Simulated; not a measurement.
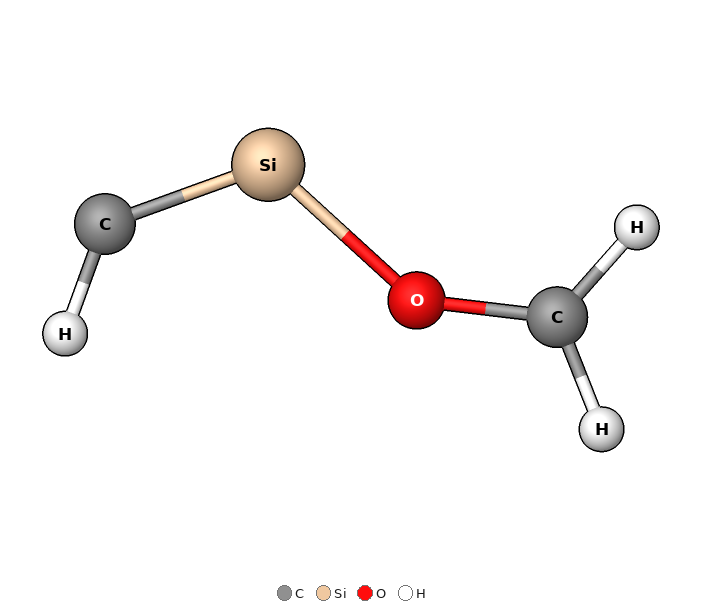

The picture shows the input geometry.

Input:

```yaml
crystal:
  periodic: [false, false, false]
  atoms:
    - {symbol: C, position_ang: [-0.756184, 1.449978, -0.232953]}
    - {symbol: C, position_ang: [1.148503, -2.245307, 0.432550]}
    - {symbol: Si, position_ang: [0.288476, -1.046857, 1.007406]}
    - {symbol: O, position_ang: [-0.138906, 0.320710, -0.132245]}
    - {symbol: H, position_ang: [-0.750902, 1.962464, -1.201678]}
    - {symbol: H, position_ang: [-1.290843, 1.943175, 0.581239]}
    - {symbol: H, position_ang: [1.534856, -2.397991, -0.542652]}
basis:
  gaussian: {orbitals: def2-SVP}
total_charge: 1
hamiltonian: {xc: pbe, dispersion: d4}
relax: {f_tol: 0.03, max_steps: 250}
```

Command:

```sh
dft run in.yaml --threads 2 --pin off --events-out ev --progress --plain --max-ram 4352MiB
```

What the program printed (its end):

```
mean field -12021.76942587 eV, -441.7918777529 hartree, gradient 7.6e-6 eV, S^2 0.000000; 1 other end points of the search recorded, 0 dependent functions left out
the calculation of the forces begins
reference -12021.76945727 eV, -441.7918789067 hartree; 18, 18 occupied and 57, 57 virtual orbitals, 829 factors
Total energy: -12021.88358092 eV, -441.7960728733 hartree
Atom 0 at    -0.502134     1.081265    -0.407729 Å, force     0.001832     0.003912     0.007409 eV/Å
Atom 1 at     0.453989    -0.958061     0.331650 Å, force    -0.002427    -0.008059     0.014384 eV/Å
Atom 2 at     0.691932    -2.109005     1.699504 Å, force    -0.003954     0.017790    -0.018081 eV/Å
Atom 3 at    -0.266636     0.195388     0.481945 Å, force     0.003629    -0.018365     0.017014 eV/Å
Atom 4 at    -0.106597     0.962860    -1.434937 Å, force    -0.004404     0.008796    -0.011255 eV/Å
Atom 5 at    -1.108061     1.938903    -0.073341 Å, force     0.000320     0.001509    -0.008908 eV/Å
Atom 6 at     0.872508    -1.125179    -0.685425 Å, force     0.005005    -0.005584    -0.000562 eV/Å
Dipole moment:    -0.010859     0.148649    -0.240056 e Å
```

The run behind this (7 atoms in its input) took 31 s on 2 threads of Arm Neoverse V1. The host was shared with other jobs. The program was a development build.
